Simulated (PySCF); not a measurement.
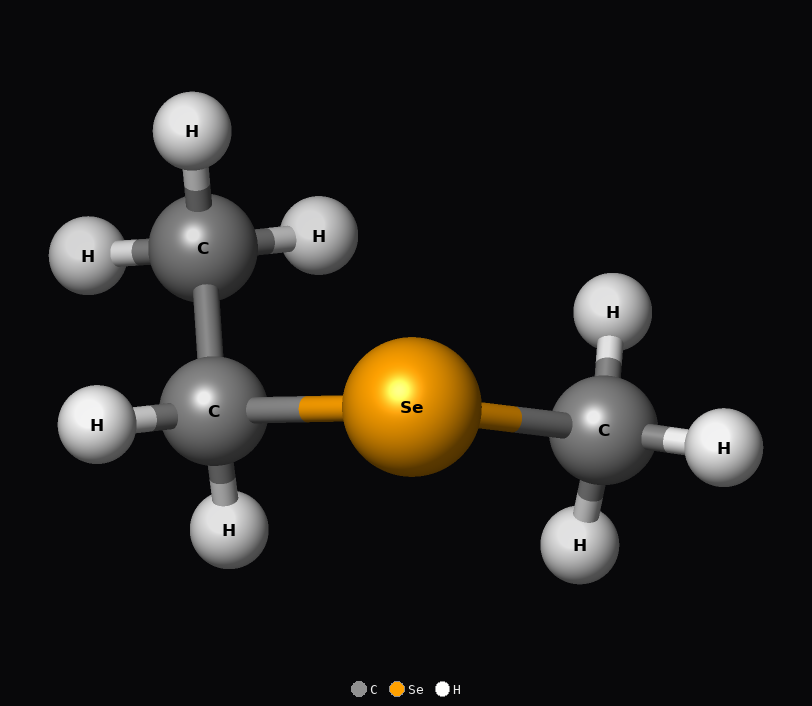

Computed geometry: GFN2-xTB optimisation. No frequency run is at hand to confirm it as a minimum. Level of theory: B3LYP/def2-SVPD, gas phase (PySCF 2.14.0). Excitations: vertical, linear response.

Question: Give the lowest vertical singlet excitation at this level.

Answer: 4.59 eV.

Question: Estimate the dipole moment.

Answer: 1.63 D.

Question: Give the brightest of the 8 lowest singlets at this level.

Answer: 7.23 eV.

Question: Give the HOMO–LUMO gap at this level.

Answer: 5.73 eV.

The geometry is semi-empirical. Around Se such bond lengths and angles can be off by a tenth of an ångström or more and by several degrees, and values that hang on the shape move with them.

The TDDFT B3LYP/def2-SVPD run behind this (12 atoms in its input) needed 23 s (wall time) on one thread (processor not recorded).
